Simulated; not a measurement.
Geometry relaxation of SiN2H7

- system: SiN2H7, multiplicity 2
- method: UKS r2SCAN0-D4/def2-SVP

The input holds or restrains some coordinates. Figures and captions count atoms from 1; the log counts them from 0 in places.

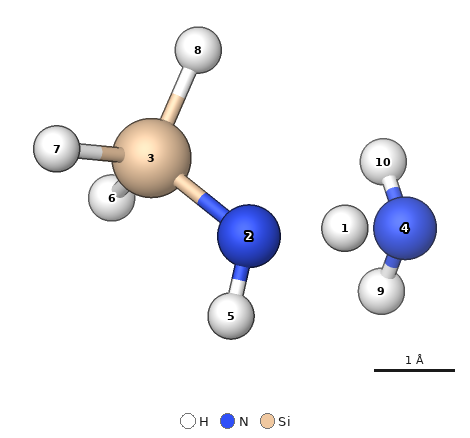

Fig. 1: The starting structure (ball-and-stick view, seen at a tilt; atoms are numbered from 1 in the order of the input). Bond lengths as drawn: H–N 1.03 to 1.04 Å, H–Si 1.50 to 1.51 Å and N–Si 1.76 Å.

**Input file**
```yaml
crystal:
  periodic: [false, false, false]
  atoms:
    - { symbol: H, position_ang: [-1.276243, 0.217327, -0.266056] }
    - { symbol: "N", position_ang: [-0.184359, 0.623833, -0.926747] }
    - { symbol: Si, position_ang: [1.30124, 0.521193, 0.017584] }
    - { symbol: "N", position_ang: [-1.880668, -0.693606, 0.503781] }
    - { symbol: H, position_ang: [-0.156403, 0.069949, -1.799038] }
    - { symbol: H, position_ang: [1.861142, -0.87119, 0.221534] }
    - { symbol: H, position_ang: [2.376666, 1.33888, -0.654931] }
    - { symbol: H, position_ang: [1.011447, 1.099076, 1.375334] }
    - { symbol: H, position_ang: [-1.667312, -1.629712, 0.113503] }
    - { symbol: H, position_ang: [-1.385512, -0.67585, 1.415134] }
magnetization:
  spin_polarized: true
  initial_magnetization: 1
basis:
  gaussian: { orbitals: def2-SVP }
hamiltonian:
  xc: { name: r2SCAN0 }
  dispersion: d4
output:
  forces: true
relax:
  f_tol: 0.02
  max_steps: 120
  constraints: [{ distance: [0, 3] }, { distance: [0, 1] }]
  escape_saddle: false
```

Hardware: 1 thread of Arm Neoverse V2, 24 GiB of memory available, shared host.

Run as:
```bash
dft run input.yaml --threads 1 --pin off --max-ram 2560MiB --backend cpu --events-out ev --progress --plain --runs-dir out
```

**What the program printed**
```
The last accepted step is kept in [file] (removed where the run ends without a failure and the disk answers)
Engine: dft, aarch64-unknown-linux-gnu
Functional definition: r2SCAN0
  parameter a = 0.25
  parameter k0 = 0.174
  parameter k1 = 0.065
  parameter a1 = 4.9479
  exchange = (1 - a)*r2scan_x(k0 = k0, k1 = k1, a1 = a1) + a*exact_x
  correlation = r2scan_c
888 factors; integrals over basis functions are off by at most 3.3e-4 eV
mean field evaluation 1: about -10956.2203 eV, gradient 3.4e1 eV
mean field evaluation 2: about -10952.8889 eV, gradient 4.3e1 eV
mean field evaluation 4: about -10961.4884 eV, gradient 3.1e0 eV
mean field evaluation 8: about -10961.5506 eV, gradient 1.7e-1 eV
mean field evaluation 16: about -10961.5513 eV, gradient 6.1e-4 eV
mean field -10961.55130102 eV, -402.8295803060 hartree, gradient 4.7e-5 eV, S^2 0.768469; 0 other end points of the search recorded, 0 dependent functions left out
the calculation of the forces begins
reference -10961.55130950 eV, -402.8295806176 hartree; 18, 17 occupied and 63, 64 virtual orbitals, 888 factors
relax step   1: F+E_penalty+E_count = -10961.59299322 eV  Δ(F+E_penalty+E_count) = +0.000e0 eV  max|allowed force component| = 5.905e-1 eV/Å  Δτ_max = 0.0000 Å  (33 SCF iters, accepted)
  distance H 0 - N 3 held at 1.337078 Å   reaction = +1.0616e0 eV/Å
  distance H 0 - N 1 held at 1.339392 Å   reaction = +1.4110e0 eV/Å
these checks for a lower state are left out or cut short: starts, cluster_reference, orbital_swaps, neighbouring_geometries, increment
888 factors; integrals over basis functions are off by at most 3.4e-4 eV
mean field -10961.58181040 eV, -402.8307015053 hartree, gradient 1.6e-5 eV, S^2 0.768478; 0 other end points of the search recorded, 0 dependent functions left out
the calculation of the forces begins
reference -10961.58181877 eV, -402.8307018130 hartree; 18, 17 occupied and 63, 64 virtual orbitals, 888 factors
relax step   2: F+E_penalty+E_count = -10961.62373733 eV  Δ(F+E_penalty+E_count) = -3.074e-2 eV  max|allowed force component| = 2.280e-1 eV/Å  Δτ_max = 0.0605 Å  (38 SCF iters, accepted)
  distance H 0 - N 3 held at 1.337078 Å   reaction = +1.3478e0 eV/Å
  distance H 0 - N 1 held at 1.339392 Å   reaction = +1.6456e0 eV/Å
these checks for a lower state are left out or cut short: starts, cluster_reference, orbital_swaps, neighbouring_geometries, increment
888 factors; integrals over basis functions are off by at most 3.4e-4 eV
mean field evaluation 32: about -10961.5858 eV, gradient 6.0e-2 eV
mean field -10961.58578293 eV, -402.8308474928 hartree, gradient 1.6e-5 eV, S^2 0.768312; 0 other end points of the search recorded, 0 dependent functions left out
the calculation of the forces begins
reference -10961.58579125 eV, -402.8308477989 hartree; 18, 17 occupied and 63, 64 virtual orbitals, 888 factors
relax step   3: F+E_penalty+E_count = -10961.62781703 eV  Δ(F+E_penalty+E_count) = -4.080e-3 eV  max|allowed force component| = 8.639e-2 eV/Å  Δτ_max = 0.0460 Å  (37 SCF iters, accepted)
  distance H 0 - N 3 held at 1.337078 Å   reaction = +1.4368e0 eV/Å
  distance H 0 - N 1 held at 1.339392 Å   reaction = +1.7288e0 eV/Å
these checks for a lower state are left out or cut short: starts, cluster_reference, orbital_swaps, neighbouring_geometries, increment
888 factors; integrals over basis functions are off by at most 3.4e-4 eV
mean field -10961.58469852 eV, -402.8308076415 hartree, gradient 2.5e-5 eV, S^2 0.768247; 0 other end points of the search recorded, 0 dependent functions left out
the calculation of the forces begins
reference -10961.58470683 eV, -402.8308079471 hartree; 18, 17 occupied and 63, 64 virtual orbitals, 888 factors
relax step   4: F+E_penalty+E_count = -10961.62682663 eV  Δ(F+E_penalty+E_count) = +9.904e-4 eV  max|allowed force component| = 1.141e-1 eV/Å  Δτ_max = 0.0585 Å  (34 SCF iters, rejected (line search))
  distance H 0 - N 3 held at 1.337078 Å   reaction = +1.4580e0 eV/Å
  distance H 0 - N 1 held at 1.339392 Å   reaction = +1.7977e0 eV/Å
these checks for a lower state are left out or cut short: starts, cluster_reference, orbital_swaps, neighbouring_geometries, increment
888 factors; integrals over basis functions are off by at most 3.4e-4 eV
mean field -10961.58675706 eV, -402.8308832916 hartree, gradient 2.5e-5 eV, S^2 0.768236; 0 other end points of the search recorded, 0 dependent functions left out
the calculation of the forces begins
reference -10961.58676537 eV, -402.8308835968 hartree; 18, 17 occupied and 63, 64 virtual orbitals, 888 factors
relax step   5: F+E_penalty+E_count = -10961.62889063 eV  Δ(F+E_penalty+E_count) = -1.074e-3 eV  max|allowed force component| = 1.804e-2 eV/Å  Δτ_max = 0.0276 Å  (36 SCF iters, accepted)
  distance H 0 - N 3 held at 1.337078 Å   reaction = +1.4499e0 eV/Å
  distance H 0 - N 1 held at 1.339392 Å   reaction = +1.7671e0 eV/Å
888 factors; integrals over basis functions are off by at most 3.4e-4 eV
mean field evaluation 64: about -10961.5868 eV, gradient 9.3e-3 eV
```

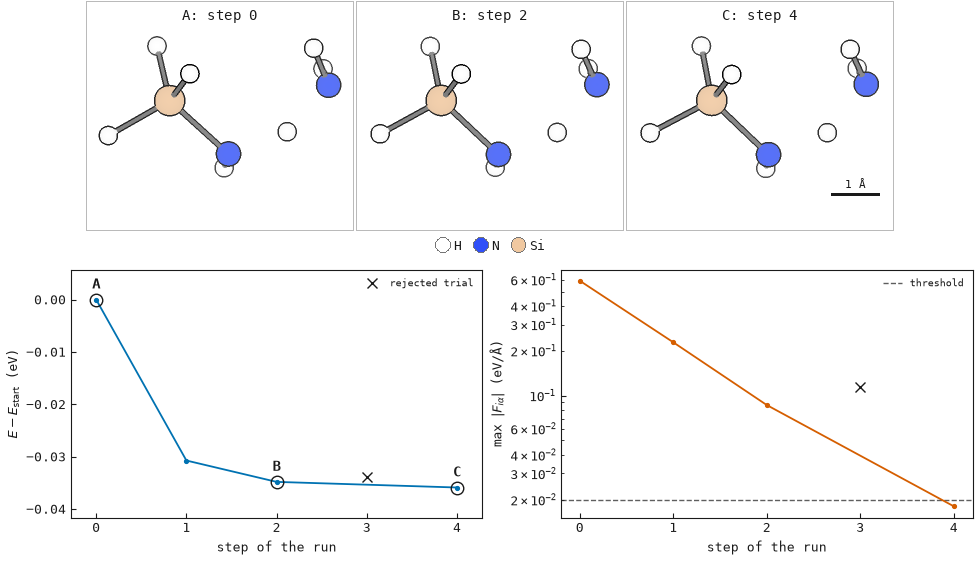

Fig. 2: Frames of the restrained relaxation (ball-and-stick view, seen at a tilt) above the curves, on which the letters mark them (the first geometry is step 0 here and step 1 in the log).

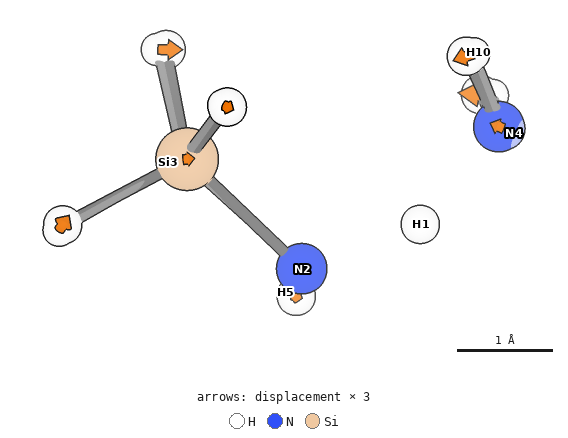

Fig. 3: Start (faint) and end (solid) with the displacements as orange arrows, magnified 3 times (ball-and-stick view, seen at a tilt). The two geometries are laid on each other by the best rigid fit. After 4 geometry steps the energy has fallen by 0.036 eV. The largest force component goes from 0.59 to 0.018 eV/Å. The line search rejected the trial step at point 3 (counted from 0) and went back. The atom that moves furthest after the best rigid fit is H9 (0.13 Å). Largest moves by element: H 0.13 Å, N 0.06 Å, Si 0.05 Å. Distances before and after: N2–Si3 1.763 → 1.742 Å, Si3–H7 1.509 → 1.489 Å, Si3–H6 1.515 → 1.496 Å, Si3–H8 1.504 → 1.486 Å. (Atoms are counted from 1 in the order of the input.)

```
mean field -10961.58675706 eV, -402.8308832916 hartree, gradient 2.5e-5 eV, S^2 0.768236; 1 other end points of the search recorded, 0 dependent functions left out
the calculation of the forces begins
reference -10961.58676537 eV, -402.8308835968 hartree; 18, 17 occupied and 63, 64 virtual orbitals, 888 factors
Total energy: -10961.62889894 eV, -402.8324319770 hartree
Atom 0 at    -1.283677     0.238212    -0.272795 Å, force     0.850619    -0.492454    -0.026370 eV/Å
Atom 1 at    -0.189128     0.637680    -0.933369 Å, force    -1.456384    -0.526794     0.860520 eV/Å
Atom 2 at     1.259621     0.505194     0.025275 Å, force     0.018044     0.008096    -0.001731 eV/Å
Atom 3 at    -1.826323    -0.705502     0.503553 Å, force     0.588712     1.021991    -0.841334 eV/Å
Atom 4 at    -0.194125     0.085546    -1.789617 Å, force     0.006371     0.000012    -0.001536 eV/Å
Atom 5 at     1.771227    -0.884120     0.239621 Å, force    -0.009076    -0.006788     0.006529 eV/Å
Atom 6 at     2.354645     1.274505    -0.628076 Å, force    -0.000862     0.002601    -0.002231 eV/Å
Atom 7 at     0.970497     1.092255     1.359601 Å, force     0.000799    -0.002120     0.004005 eV/Å
Atom 8 at    -1.543984    -1.603388     0.107634 Å, force     0.000911    -0.002195    -0.001877 eV/Å
Atom 9 at    -1.318755    -0.640482     1.388271 Å, force     0.000866    -0.002350     0.004026 eV/Å
Dipole moment:     0.120165    -0.408960    -0.002800 e Å
```

**Trajectory as extended XYZ (Å, eV, eV/Å), 5 frames, from step=1 to step=5**
```
10
Properties=species:S:1:pos:R:3:forces:R:3 step=1 energy=-10961.59299
H    -1.2762    0.2173   -0.2661    0.8228  -0.4434  -0.0674
N    -0.1844    0.6238   -0.9267   -0.9454  -0.8740   0.6169
Si    1.3012    0.5212    0.0176   -0.1539   0.0515  -0.0240
N    -1.8807   -0.6936    0.5038    1.0388   0.3985  -0.4834
H    -0.1564    0.0699   -1.7990   -0.0782   0.2957   0.5229
H     1.8611   -0.8712    0.2215   -0.1354   0.2994  -0.0564
H     2.3767    1.3389   -0.6549   -0.2625  -0.2040   0.1448
H     1.0114    1.0991    1.3753    0.0672  -0.1244  -0.2864
H    -1.6673   -1.6297    0.1135   -0.0885   0.5905   0.2077
H    -1.3855   -0.6758    1.4151   -0.2648   0.0102  -0.5748
10
Properties=species:S:1:pos:R:3:forces:R:3 step=2 energy=-10961.62374
H    -1.2779    0.2317   -0.2690    0.7862  -0.4655  -0.0348
N    -0.1851    0.6303   -0.9330   -1.2195  -0.6849   0.8722
Si    1.2772    0.5122    0.0268   -0.1073   0.0592  -0.1090
N    -1.8560   -0.6916    0.5063    0.8107   0.8121  -0.7434
H    -0.1678    0.0559   -1.7798   -0.0427   0.1065   0.1326
H     1.8204   -0.8713    0.2235   -0.0513   0.0524   0.0012
H     2.3483    1.3099   -0.6406   -0.0352  -0.0399   0.0490
H     0.9902    1.0874    1.3706    0.0073  -0.0295  -0.0621
H    -1.6135   -1.6036    0.1044   -0.0477   0.1675   0.0429
H    -1.3359   -0.6610    1.3908   -0.1005   0.0220  -0.1486
10
Properties=species:S:1:pos:R:3:forces:R:3 step=3 energy=-10961.62782
H    -1.2806    0.2364   -0.2697    0.8161  -0.4913  -0.0354
N    -0.1862    0.6323   -0.9326   -1.3557  -0.5391   0.9091
Si    1.2704    0.5088    0.0224   -0.0864   0.0213  -0.0201
N    -1.8422   -0.6986    0.5037    0.6505   0.9838  -0.8412
H    -0.1779    0.0657   -1.7794   -0.0363   0.0033  -0.0221
H     1.7919   -0.8771    0.2263    0.0104  -0.0184  -0.0046
H     2.3489    1.2983   -0.6325    0.0211  -0.0054  -0.0027
H     0.9815    1.0799    1.3624   -0.0017   0.0187   0.0206
H    -1.5678   -1.5997    0.1083   -0.0162   0.0075  -0.0111
H    -1.3379   -0.6462    1.3912   -0.0017   0.0196   0.0075
10
Properties=species:S:1:pos:R:3:forces:R:3 step=4 energy=-10961.62683 accepted=F
H    -1.2827    0.2256   -0.2840    0.8717  -0.4383   0.0363
N    -0.1854    0.6354   -0.9337   -1.5083  -0.4960   0.8944
Si    1.2612    0.5046    0.0306   -0.0286  -0.0396  -0.1141
N    -1.8241   -0.7108    0.5022    0.5590   1.0063  -0.8767
H    -0.2053    0.1099   -1.8062    0.0868  -0.0185   0.0374
H     1.7643   -0.8879    0.2455    0.0120   0.0054   0.0187
H     2.3549    1.2703   -0.6299    0.0052  -0.0037   0.0137
H     0.9786    1.0949    1.3654   -0.0211  -0.0049  -0.0164
H    -1.5348   -1.6119    0.1190    0.0112  -0.0030   0.0140
H    -1.3267   -0.6302    1.3913    0.0122  -0.0076  -0.0075
10
Properties=species:S:1:pos:R:3:forces:R:3 step=5 energy=-10961.62889
H    -1.2837    0.2382   -0.2728    0.8506  -0.4925  -0.0264
N    -0.1891    0.6377   -0.9334   -1.4564  -0.5268   0.8605
Si    1.2596    0.5052    0.0253    0.0180   0.0081  -0.0017
N    -1.8263   -0.7055    0.5036    0.5887   1.0220  -0.8413
H    -0.1941    0.0855   -1.7896    0.0064   0.0000  -0.0015
H     1.7712   -0.8841    0.2396   -0.0091  -0.0068   0.0065
H     2.3546    1.2745   -0.6281   -0.0009   0.0026  -0.0022
H     0.9705    1.0923    1.3596    0.0008  -0.0021   0.0040
H    -1.5440   -1.6034    0.1076    0.0009  -0.0022  -0.0019
H    -1.3188   -0.6405    1.3883    0.0009  -0.0024   0.0040
```

**Summary**

| quantity | value |
| --- | --- |
| outcome | converged under the restraints of the input |
| total energy | −10961.6289 eV |
| mean-field energy | −10961.5868 eV |
| ⟨S²⟩ | 0.768 |
| largest force (length of the vector) at the end, held atoms and coordinates included | 1.772 eV/Å |
| wall time | 39 s |
| peak memory | 0.24 GiB |
